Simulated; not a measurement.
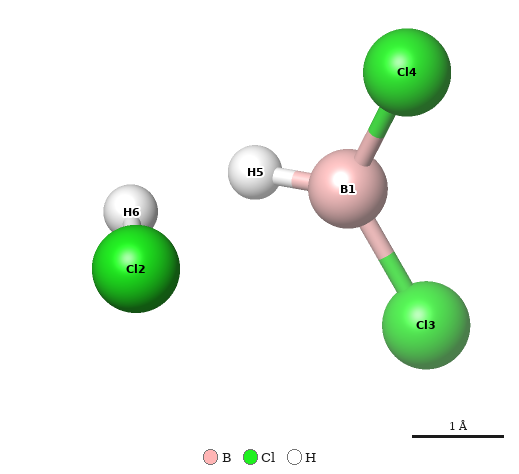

Starting structure of BH2Cl3. A ball-and-stick model, seen at a tilt.

The run was meant to prepare an end point of a later path (reaction) calculation, from a guessed geometry; whether the relaxed structure still is that end point isn't judged here.

Level of theory: RKS B3LYP-D4/6-31G* in the program.

Input
```yaml
crystal:
  periodic: [false, false, false]
  atoms:
    - { symbol: B, position_ang: [0.036919, -0.485346, -0.480888] }
    - { symbol: Cl, position_ang: [0.034694, 0.027168, 2.542793] }
    - { symbol: Cl, position_ang: [1.539529, 0.258378, -0.987618] }
    - { symbol: Cl, position_ang: [-1.518727, 0.198381, -0.885307] }
    - { symbol: H, position_ang: [0.081708, -1.527573, 0.088177] }
    - { symbol: H, position_ang: [-0.056323, -1.141608, 1.909143] }
basis:
  gaussian: { orbitals: "6-31G*" }
hamiltonian:
  xc: b3lyp
  dispersion: d4
relax:
  f_tol: 0.03
  max_steps: 50
```

Command:
```bash
dft run input.yaml --threads 1 --pin off --max-ram 2048MiB --backend cpu --events-out ev --progress --plain --runs-dir out
```

What does the optimiser find from here?

The largest move after the best rigid fit is that of H6, 1.15 Å. Largest moves by element: H 1.15 Å, Cl 0.34 Å, B 0.29 Å. Some distances before and after: Cl2–H6 1.333 → 1.290 Å, B1–H5 1.188 → 1.184 Å. After 16 accepted moves (22 points after the start) the energy has fallen by 13.6 kJ/mol. The largest force component goes from 1 to 0.019 eV/Å. The line search rejected the trial steps at points 2, 8, 11, 13, 14, 21 of the run, counted from 0. The forces were under the threshold at step 12 (counted from 0), but the run went on from there.

Final geometry:

```xyz
6

B     0.1028   -0.5167   -0.7583
Cl    0.3331   -0.1375    2.5053
Cl    1.5224    0.4479   -1.1001
Cl   -1.5057    0.1562   -0.9269
H     0.2289   -1.6547   -0.4561
H    -0.5637   -0.9658    2.9224
```

The end point in the same view:

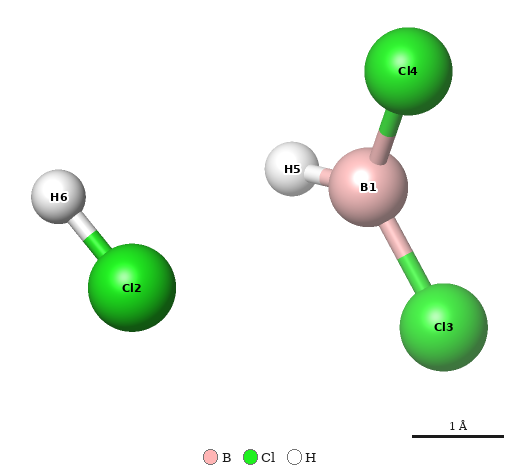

The B3LYP-D4/6-31G* relaxation behind this (6 atoms in its input) needed 92 s (wall time) on one thread of AMD EPYC 7R43 (Zen 3), with a peak memory of 0.17 GiB. The host was shared, and the program was a development build.
